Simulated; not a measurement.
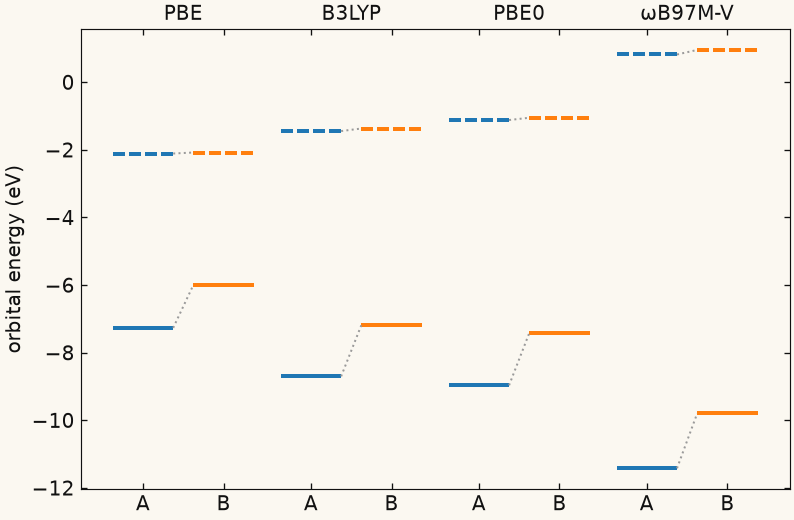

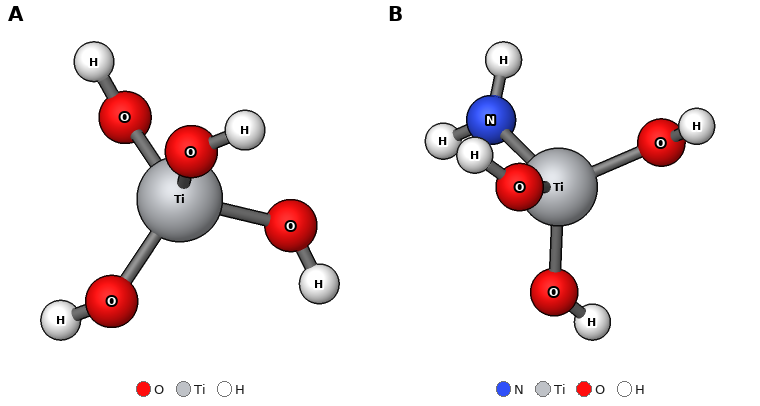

One change: A, TiH₄O₄ (SMILES [OH][Ti]([OH])([OH])[OH]), becomes B, TiNH₅O₃ (SMILES [NH2][Ti]([OH])([OH])[OH]). OH on Ti is replaced by NH₂. HOMO (solid) and LUMO (dashed) computed in def2-TZVPP at PBE0-D4/def2-TZVP geometries, both minima by their frequencies, gas phase. Empty levels above zero depend strongly on the basis.

Q: What does the change do to HOMO and LUMO?

A: PBE: the HOMO rises by 1.27 eV, the LUMO rises by 0.03 eV, and the separation goes from 5.16 to 3.92 eV. B3LYP: the HOMO rises by 1.51 eV, the LUMO rises by 0.08 eV, and the separation goes from 7.26 to 5.82 eV. PBE0: the HOMO rises by 1.54 eV, the LUMO rises by 0.07 eV, and the separation goes from 7.85 to 6.37 eV. ωB97M-V: the HOMO rises by 1.62 eV, the LUMO rises by 0.13 eV, and the separation goes from 12.24 to 10.75 eV.

Q: Do the functionals agree on the effect?

A: They agree on the direction for both levels; the HOMO shift lies between 1.27 and 1.62 eV and the LUMO shift between 0.03 and 0.13 eV, while the separations themselves differ by up to 7.1 eV between functionals.
